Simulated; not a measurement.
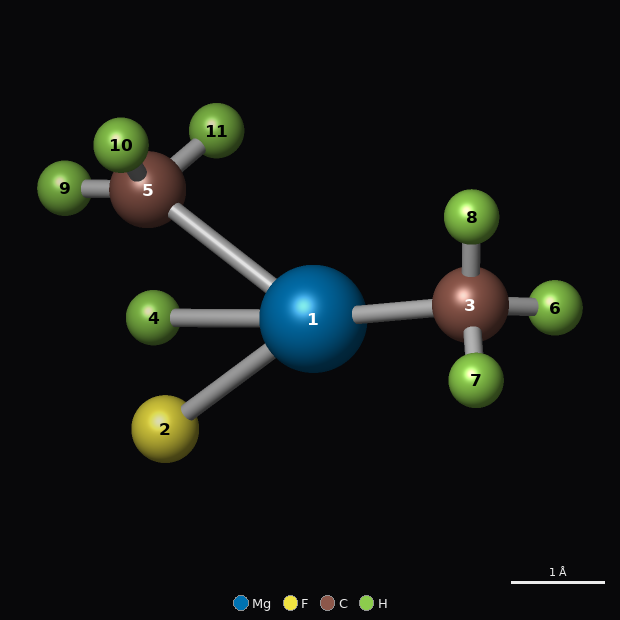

(Drawn from a calculation with the program.)

Geometry: start.

### What is the geometry at C3?

C3 has 4 neighbours (Mg1 at 2.08, H6 at 1.10, H7 at 1.10, H8 at 1.10 Å); the arrangement is tetrahedral.

### Which bond is the longest?

Mg1–C5, 2.526 Å.

Run time: the PBE0-D4/def2-SVP run behind this (11 atoms in its input) needed 2.8 min on 4 threads (processor not recorded). The program was a development build.
